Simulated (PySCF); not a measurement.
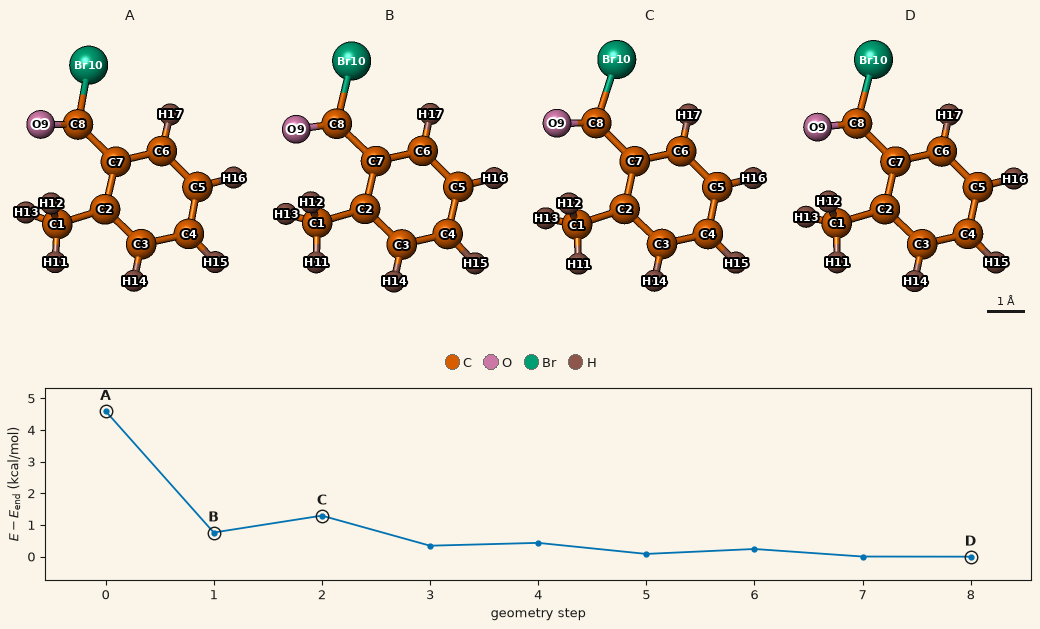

Frames of a relaxation of C$_{8}$H$_{7}$BrO, marked on the history of the run. Style: ball-and-stick. Shown at a tilt.

The start comes from GFN2-xTB. Its atoms were then displaced at random by about 0.01 Å.

Method: PBE0-D3(BJ)/def2-SVP geometry optimisation, gas phase (PySCF). 

**Describe the path.**

The atom that moves furthest after the best rigid fit is Br10 (0.32 Å). By element the largest moves are Br 0.32 Å, O 0.22 Å, H 0.12 Å, C 0.05 Å. Near-neighbour distances that change, for instance: C3–C4 1.431 → 1.391 Å, C4–H15 1.055 → 1.093 Å, C1–H11 1.061 → 1.098 Å, C1–H13 1.133 → 1.099 Å. Bond angles that change, for instance: C5–C4–H15 123.4° → 120.3°, C2–C1–H11 113.0° → 110.1°, C3–C4–C5 117.5° → 120.0°. The energy falls by 4.60 kcal/mol in 8 geometry steps. From step 0 to 1: O9 moves most (0.35 Å), energy −3.84 kcal/mol. From step 1 to 2: O9 moves most (0.19 Å), energy +0.53 kcal/mol. From step 2 to 8: O9 moves most (0.11 Å), energy −1.30 kcal/mol.

The PBE0-D3(BJ)/def2-SVP geometry optimisation behind this (17 atoms in its input) took 3.8 min on one thread of Arm Neoverse V2, with a peak memory of 0.89 GiB. The host was shared with other jobs, which can slow a run.
